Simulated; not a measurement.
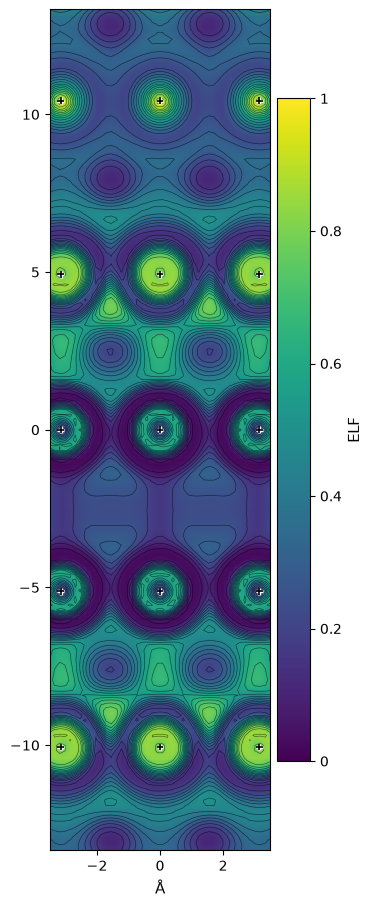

The ELF on a plane through atoms (crosses mark nuclei in the plane).

Computed with DFT PBE, scalar-relativistic, plane waves, PAW.

Candidates:
A. Na₂Hf₂Cd, a = 3.15 Å, b = 3.15 Å, c = 25.98 Å, α = 90.00°, β = 90.00°, γ = 90.00°. Space group I4/mmm; a cell that goes back to a database of computed crystals (as listed there, or changed since), not necessarily the ambient phase; a generated structure, not necessarily the stable one.
B. Ag₃Sb₂, a = 4.90 Å, b = 5.04 Å, c = 5.56 Å, α = 91.89°, β = 90.24°, γ = 118.99°. Space group P-1; a generated structure, not necessarily the stable one; computed without spin polarisation.
C. CrSiS, a = 2.88 Å, b = 2.88 Å, c = 4.95 Å, α = 90.00°, β = 90.00°, γ = 90.00°. Space group P4mm; a generated structure, not necessarily the stable one; computed without spin polarisation.

> Which system is this?

Candidate A: Na₂Hf₂Cd on the (100) plane of the conventional cell, which holds Na, Hf and Cd. Na–Na (3.15 Å): the ELF is about 0.10 at the midpoint: no shared electron pair shows on this line. Cd–Cd (3.15 Å): the ELF is about 0.25 at the midpoint; no shared electron pair shows on this line.

Wall times: PBE single point (5 atoms), 4.8 min on one thread; PBE cell relaxation (2 runs, 3 to 5 atoms), 65 s to 18 min each on 1 to 4 threads. They ran on various Arm Neoverse processors. Each time covers all that its run computed. The hosts were shared, so the times are rough. The program was a development build.
